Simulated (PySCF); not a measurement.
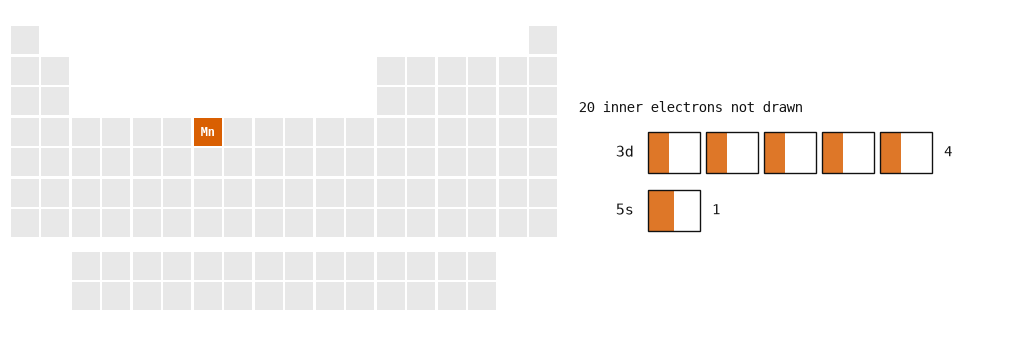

*Left, the place of manganese in the periodic table; right, the outer shells of the nominal configuration: a box for each of the 2l + 1 orbitals, shaded by the share of the shell that is filled, with the electron count at the right.*

# Run report: Mn, atomic calculation

System: Mn, configuration 1s2 2s2 2p6 3s2 3p6 3d4 4s2 5s1, multiplicity 4.
Method: unrestricted HF, aug-cc-pVQZ, non-relativistic, point nucleus (PySCF).

The input:
```python
from pyscf import gto, scf, dft, mp, cc
import basis_set_exchange as bse
mol = gto.M(atom="Mn 0 0 0", charge=0, spin=3, symmetry="D2h",
            basis=gto.basis.parse(bse.get_basis("aug-cc-pVQZ", elements=["Mn"], fmt="nwchem")))
mf = scf.UHF(mol)
mf.irrep_nelec = {'Ag': (5, 5), 'B1g': (1, 0), 'B2g': (1, 0), 'B3g': (1, 0), 'B1u': (2, 2), 'B2u': (2, 2), 'B3u': (2, 2)}
mf.kernel()
```

The script is an equivalent of what the driver set up; the driver started from orbitals of its own, so the log can be shorter than this script's would be, and it computed the properties (radii, ⟨L²⟩, response) afterwards. It held the occupations shell by shell, which the script's counts by irreducible representation don't always enforce.

Hardware: 1 CPU thread, shared host.

The program's output (extracts):
```
damping factor = 0
level_shift factor = 0
DIIS = <class 'pyscf.scf.diis.CDIIS'>
diis_start_cycle = 1
diis_space = 10
diis_damp = 0
SCF conv_tol = 1e-09
SCF conv_tol_grad = None
number electrons alpha = 14  beta = 11
cycle= 1 E= -1149.46572951775  delta_E= -0.00616  |g|= 0.0309  |ddm|= 0.0893
cycle= 2 E= -1149.4714646343  delta_E= -0.00574  |g|= 0.0345  |ddm|= 0.416
cycle= 3 E= -1149.4981672871  delta_E= -0.0267  |g|= 0.123  |ddm|= 0.801
cycle= 4 E= -1149.48841875697  delta_E= 0.00975  |g|= 0.109  |ddm|= 0.204
cycle= 5 E= -1149.47244002166  delta_E= 0.016  |g|= 0.0731  |ddm|= 0.466
cycle= 6 E= -1149.46560600876  delta_E= 0.00683  |g|= 0.0563  |ddm|= 0.408
cycle= 7 E= -1149.46579416478  delta_E= -0.000188  |g|= 0.0226  |ddm|= 0.409
cycle= 8 E= -1149.466001728  delta_E= -0.000208  |g|= 0.00577  |ddm|= 0.298
cycle= 9 E= -1149.46590451856  delta_E= 9.72e-05  |g|= 0.00425  |ddm|= 0.0595
cycle= 10 E= -1149.4659006995  delta_E= 3.82e-06  |g|= 0.004  |ddm|= 0.0114
[... 87 cycles left out ...]
cycle= 48 E= -1149.46591385999  delta_E= -2.62e-06  |g|= 0.000609  |ddm|= 0.00335
cycle= 49 E= -1149.46591701611  delta_E= -3.16e-06  |g|= 0.000645  |ddm|= 0.00406
cycle= 50 E= -1149.46591529342  delta_E= 1.72e-06  |g|= 0.000643  |ddm|= 0.00298
cycle= 51 E= -1149.46592774342  delta_E= -1.24e-05  |g|= 0.00119  |ddm|= 0.0156
cycle= 52 E= -1149.46594009121  delta_E= -1.23e-05  |g|= 0.00116  |ddm|= 0.0138
cycle= 53 E= -1149.46594297023  delta_E= -2.88e-06  |g|= 0.00127  |ddm|= 0.00497
cycle= 54 E= -1149.46592553936  delta_E= 1.74e-05  |g|= 0.00186  |ddm|= 0.0181
cycle= 55 E= -1149.46592463335  delta_E= 9.06e-07  |g|= 0.000934  |ddm|= 0.00308
cycle= 56 E= -1149.46591238461  delta_E= 1.22e-05  |g|= 0.00213  |ddm|= 0.0187
cycle= 57 E= -1149.46591437087  delta_E= -1.99e-06  |g|= 0.000777  |ddm|= 0
```

What the run reported:

- outcome: not converged
- total energy: −1149.4657 hartree
- kinetic energy: 1149.6018 hartree
- −E/T (1 by the virial theorem at the basis-set limit): 0.9999
- ⟨S²⟩: 4.754
- ⟨L²⟩: 6.02
- SCF iterations: 170
- CPU time: 70 s (integrals apart)

What went wrong:

The run did not meet its convergence test in 170 iterations, so its last values are not results. This is not the ground configuration of the species. ⟨S²⟩ is 4.75 where a pure state of this multiplicity has 3.75, so the determinant is spin-contaminated.
